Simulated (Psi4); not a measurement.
**r2SCAN/def2-TZVP (density fitting) run of C5H10O3 (SMILES OCC1OCCCO1)**

What is the vertical ionisation energy of C5H10O3 at r2SCAN/def2-TZVP (density fitting)? 

The calculation is run with Psi4 1.11.

## 1. The molecule

C5H10O3 has 18 atoms, charge 0, and is taken as a singlet. As SMILES, `OCC1OCCCO1`. The coordinates come from a PBE0-D4/def2-TZVP relaxation. This is one conformer, not always the lowest.

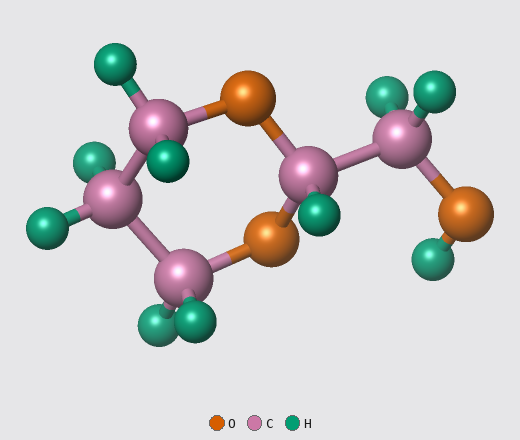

The structure, seen from a chosen angle (oxygen orange, carbon pink, hydrogen teal).

## 2. Energy and forces at r2SCAN/def2-TZVP (density fitting)

job.in reads:

```
memory 2200 MB

molecule mol {
  0 1
  O
  C 1 1.40338
  C 2 1.509915 1 111.2371
  O 3 1.404118 2 107.11295 1 -58.56281
  C 4 1.41439 3 111.30011 2 179.34033
  C 5 1.517175 4 110.06546 3 56.99781
  C 6 1.517403 5 108.75857 4 -52.48556
  O 3 1.392657 4 112.12603 5 -61.48136
  H 1 0.962713 2 106.70953 3 52.6632
  H 2 1.098014 1 112.26631 9 -68.42654
  H 2 1.090838 10 108.41181 1 118.91708
  H 3 1.106424 8 109.61776 7 -59.19483
  H 5 1.090787 4 106.77899 3 178.87047
  H 5 1.101208 13 108.17479 4 -117.6834
  H 6 1.093833 5 110.46652 13 67.49637
  H 6 1.09324 15 108.2282 7 -119.84487
  H 7 1.090651 8 106.6356 3 -178.7259
  H 7 1.101382 17 108.13961 8 117.57163
  symmetry c1
}

set {
  basis def2-TZVP
  reference rks
  puream true
  e_convergence 1e-09
  d_convergence 1e-08
  scf_type df
  dft_radial_points 99
  dft_spherical_points 590
}

gradient("r2scan")
```

The run is started by

```
$ psi4 -n 1 job.in job.out
```

job.out:

```text
[...]
  Running in c1 symmetry.
[...]
  Nuclear repulsion =  423.566993169902958
[...]
  Multiplicity = 1
[...]
  Nalpha       = 32
  Nbeta        = 32
[...]
    Number of basis functions: 308
[...]
   @DF-RKS iter   1:  -421.50090854089188    1.86560e-01   3.81036e-03 DIIS/ADIIS
[...]
   @DF-RKS iter  13:  -422.14283636702436   -1.23919e-11   6.42971e-09 DIIS
[...]
    Orbital Energies [Eh]
    ---------------------
    Doubly Occupied:
       1A    -18.970258     2A    -18.967860     3A    -18.948009
       4A    -10.129989     5A    -10.091149     6A    -10.089752
       7A    -10.074609     8A    -10.041986     9A     -1.056323
      10A     -0.990942    11A     -0.981587    12A     -0.775175
      13A     -0.690132    14A     -0.655463    15A     -0.602901
      16A     -0.555109    17A     -0.498453    18A     -0.482536
      19A     -0.472509    20A     -0.440928    21A     -0.422705
      22A     -0.418919    23A     -0.392118    24A     -0.388920
      25A     -0.373739    26A     -0.333210    27A     -0.318213
      28A     -0.302539    29A     -0.296176    30A     -0.249518
      31A     -0.244562    32A     -0.236077
[...]
  @DF-RKS Final Energy:  -422.14283636702436
   => Energetics <=
    Nuclear Repulsion Energy =            423.5669931699029576
    One-Electron Energy =               -1415.5987065187935059
    Two-Electron Energy =                 626.4647733010899628
    DFT Exchange-Correlation Energy =     -56.5758963192237587
    Empirical Dispersion Energy =           0.0000000000000000
    VV10 Nonlocal Energy =                  0.0000000000000000
    Total Energy =                       -422.1428363670243584
[...]
 Multipole Moments:
 ------------------------------------------------------------------------------------
     Multipole            Electronic (a.u.)      Nuclear  (a.u.)        Total (a.u.)
 ------------------------------------------------------------------------------------
 L = 1.  Multiply by 2.5417464519 to convert [e a0] to [Debye]
 Dipole X            :          0.0482582           -0.2755195           -0.2272613
 Dipole Y            :          3.4114275           -4.5017648           -1.0903373
 Dipole Z            :         -2.0329251            2.5649488            0.5320238
 Magnitude           :                                                    1.2343146
[...]
  -Total Gradient:
     Atom            X                  Y                   Z
    ------   -----------------  -----------------  -----------------
       1       -0.002883666797    -0.001853962881     0.005561721315
       2        0.000209341738    -0.001712882009    -0.004814785718
       3       -0.005215432516    -0.001230230098     0.002992471669
       4        0.005727711741    -0.003749383941     0.005004410305
       5        0.000768335520     0.006340662672    -0.000004690128
       6        0.001745261634     0.001188029095    -0.001521276776
       7       -0.001442387171     0.004980508296    -0.003801824258
       8        0.000125649297    -0.007086660609    -0.004142164727
       9        0.002521269401     0.001818682770     0.000541636667
      10        0.000883428399    -0.000349444006    -0.000553192718
      11       -0.000362346440    -0.000148241831     0.000052655473
      12       -0.001164833182     0.001006112954     0.000450662542
[...]
```

Wall time 5.3 min (1 thread of INTEL XEON PLATINUM 8581C at 2.30GHz (Emerald Rapids), shared host); peak memory 1.9 GiB.

## 3. The doublet cation

run.py reads:

```python
import psi4

psi4.set_memory(2200000000)
psi4.set_num_threads(1)
psi4.core.set_output_file('psi4.out', False)

m = psi4.geometry("""
1 2
O      3.098270    -0.218170    -0.050230
C      2.120560     0.555900     0.593490
C      0.745460    -0.042070     0.416360
O      0.500950    -0.114060    -0.964430
C     -0.767410    -0.679510    -1.232810
C     -1.852340     0.122950    -0.539410
C     -1.494580     0.260570     0.928780
O     -0.180720     0.765560     1.071660
H      2.804130    -0.335480    -0.959370
H      2.092140     1.587090     0.217360
H      2.364700     0.583430     1.656300
H      0.703960    -1.066900     0.831300
H     -0.888350    -0.681350    -2.316870
H     -0.784180    -1.723730    -0.883550
H     -2.822770    -0.369180    -0.651410
H     -1.917670     1.115220    -0.993620
H     -2.154890     0.957250     1.446610
H     -1.567250    -0.717540     1.429840
units angstrom
symmetry c1
no_reorient
no_com
""")

psi4.set_options({
    'reference': 'uks',
    'puream': True,
    'e_convergence': 1e-09,
    'd_convergence': 1e-08,
    'scf_type': 'df',
    'dft_radial_points': 99,
    'dft_spherical_points': 590,
    'maxiter': 100,
})

e_tot, wfn = psi4.gradient('r2scan/def2-TZVP', return_wfn=True)
psi4.oeprop(wfn, 'MULLIKEN_CHARGES', 'WIBERG_LOWDIN_INDICES', 'LOWDIN_CHARGES', title='R2SCAN')
print('gradient / Eh bohr^-1')
print(e_tot.np.round(6))
print(f'energy = {wfn.energy():.10f} Eh')
```

The run is started by

```
$ python run.py
```

psi4.out:

```text
[...]
  Running in c1 symmetry.
[...]
  Nuclear repulsion =  423.566992192466500
[...]
  Multiplicity = 2
[...]
  Nalpha       = 32
  Nbeta        = 31
[...]
    Number of basis functions: 308
[...]
   @DF-UKS iter   1:  -421.31147890109702    3.75989e-01   3.34413e-03 DIIS/ADIIS
[...]
   @DF-UKS iter  24:  -421.80463044348778   -3.05249e-11   6.93584e-09 DIIS
[...]
   @S^2 Observed:                7.535685543E-01
[...]
    Orbital Energies [Eh]
    ---------------------
    Alpha Occupied:
       1A    -19.216436     2A    -19.215030     3A    -19.202906
       4A    -10.349489     5A    -10.284062     6A    -10.283502
       7A    -10.283500     8A    -10.235974     9A     -1.287764
      10A     -1.228328    11A     -1.216572    12A     -0.977793
      13A     -0.900420    14A     -0.857557    15A     -0.814118
      16A     -0.757425    17A     -0.712677    18A     -0.694734
      19A     -0.679684    20A     -0.647227    21A     -0.626528
      22A     -0.624186    23A     -0.603758    24A     -0.597531
      25A     -0.585504    26A     -0.534559    27A     -0.523245
      28A     -0.514982    29A     -0.503966    30A     -0.479567
      31A     -0.473349    32A     -0.466263
[...]
  @DF-UKS Final Energy:  -421.80463044348778
   => Energetics <=
    Nuclear Repulsion Energy =            423.5669921924665005
    One-Electron Energy =               -1402.1013140013749307
    Two-Electron Energy =                 612.9317642823868937
    DFT Exchange-Correlation Energy =     -56.2020729169662232
    Empirical Dispersion Energy =           0.0000000000000000
    VV10 Nonlocal Energy =                  0.0000000000000000
    Total Energy =                       -421.8046304434877811
  UHF NO Occupations:
  HONO-2 :   30  A 1.9994725
  HONO-1 :   31  A 1.9994153
[...]
 Multipole Moments:
 ------------------------------------------------------------------------------------
     Multipole            Electronic (a.u.)      Nuclear  (a.u.)        Total (a.u.)
 ------------------------------------------------------------------------------------
 L = 1.  Multiply by 2.5417464519 to convert [e a0] to [Debye]
 Dipole X            :        -33.6402793           33.4254001           -0.2148792
 Dipole Y            :         -7.9898183            7.7903771           -0.1994412
 Dipole Z            :         -2.5362232            2.3263473           -0.2098758
 Magnitude           :                                                    0.3605520
[...]
  -Total Gradient:
     Atom            X                  Y                   Z
    ------   -----------------  -----------------  -----------------
       1        0.007663401725    -0.004235333705    -0.007701627980
       2       -0.010047165843    -0.000971819374    -0.014626504390
       3       -0.011410881224     0.023627933205    -0.011577237307
       4       -0.001306229300    -0.010155517991     0.000885004263
       5        0.004683427981     0.013341786463     0.003823769137
       6        0.007778622072    -0.007909966839     0.013193549188
       7        0.006759688895     0.005927066900    -0.024694021678
       8        0.004462629017    -0.010358967662     0.021909217501
       9       -0.001596803222     0.001679892740     0.013146810718
      10       -0.000991459775    -0.002242103510     0.003396612962
      11       -0.001485653492    -0.000642368756     0.000493453239
      12       -0.000751025608    -0.001128673537     0.001153713622
[...]
  Mulliken Charges: (a.u.)
   Center  Symbol    Alpha    Beta     Spin     Total
       1     O     4.28341  3.97622  0.30719 -0.25963
       2     C     2.98519  2.98892 -0.00372  0.02589
       3     C     2.95549  2.95494  0.00055  0.08957
       4     O     4.22197  3.97785  0.24412 -0.19983
       5     C     3.02860  3.02572  0.00288 -0.05432
       6     C     3.13799  3.02977  0.10822 -0.16776
       7     C     3.03424  3.02106  0.01318 -0.05531
       8     O     4.20275  3.95199  0.25076 -0.15474
       9     H     0.32033  0.33000 -0.00966  0.34967
      10     H     0.43773  0.39127  0.04646  0.17100
      11     H     0.42049  0.42170 -0.00121  0.15781
[...]
```

The script printed:

```text
gradient / Eh bohr^-1
[[ 7.6630e-03 -4.2350e-03 -7.7020e-03]
 [-1.0047e-02 -9.7200e-04 -1.4627e-02]
 [-1.1411e-02  2.3628e-02 -1.1577e-02]
 [-1.3060e-03 -1.0156e-02  8.8500e-04]
 [ 4.6830e-03  1.3342e-02  3.8240e-03]
 [ 7.7790e-03 -7.9100e-03  1.3194e-02]
 [ 6.7600e-03  5.9270e-03 -2.4694e-02]
 [ 4.4630e-03 -1.0359e-02  2.1909e-02]
 [-1.5970e-03  1.6800e-03  1.3147e-02]
 [-9.9100e-04 -2.2420e-03  3.3970e-03]
 [-1.4860e-03 -6.4200e-04  4.9300e-04]
 [-7.5100e-04 -1.1290e-03  1.1540e-03]
 [ 4.6500e-04 -4.3660e-03  4.4600e-04]
 [-1.8530e-03 -1.6470e-03 -2.9230e-03]
 [-9.1100e-04 -6.9500e-04 -1.5820e-03]
 [ 1.0030e-03 -1.8700e-04 -1.9000e-05]
 [-2.6700e-04 -1.8490e-03  2.5170e-03]
 [-2.3780e-03  1.8310e-03  2.1540e-03]]
energy = -421.8046304435 Eh
```

It took 14 min on 1 thread of INTEL XEON PLATINUM 8581C at 2.30GHz (Emerald Rapids), shared host; peak memory 1.9 GiB.

## 4. Outcome

Level: r2SCAN/def2-TZVP (density fitting).

| quantity | value |
| --- | --- |
| singlet C5H10O3: total energy | -422.14284 Eh |
| singlet C5H10O3: dipole moment | 3.14 D |
| singlet C5H10O3: HOMO energy | -6.42 eV |
| singlet C5H10O3: LUMO energy | 1.18 eV |
| singlet C5H10O3: HOMO–LUMO gap | 7.60 eV |
| singlet C5H10O3: largest force on an atom | 0.436 eV/Å |
| doublet cation: total energy | -421.80463 Eh |
| doublet cation: HOMO energy (highest over α and β) | -12.17 eV |
| doublet cation: LUMO energy (lowest over α and β) | -11.95 eV |
| doublet cation: ⟨S²⟩ | 0.754 |
| doublet cation: largest force on an atom | 1.475 eV/Å |
| vertical ionisation energy (to the doublet cation) | 9.203 eV |

**Reading.** The vertical ionisation energy comes to 9.20 eV (888 kJ/mol). The largest force (singlet C5H10O3) is 0.44 eV/Å: the shape isn't a stationary point for this species at this level. The negative HOMO energy of the first species, 6.42 eV, lies 2.78 eV below that difference. Mulliken charges (doublet cation) run from -0.26 on O1 to +0.35 on H9; they depend strongly on the basis.
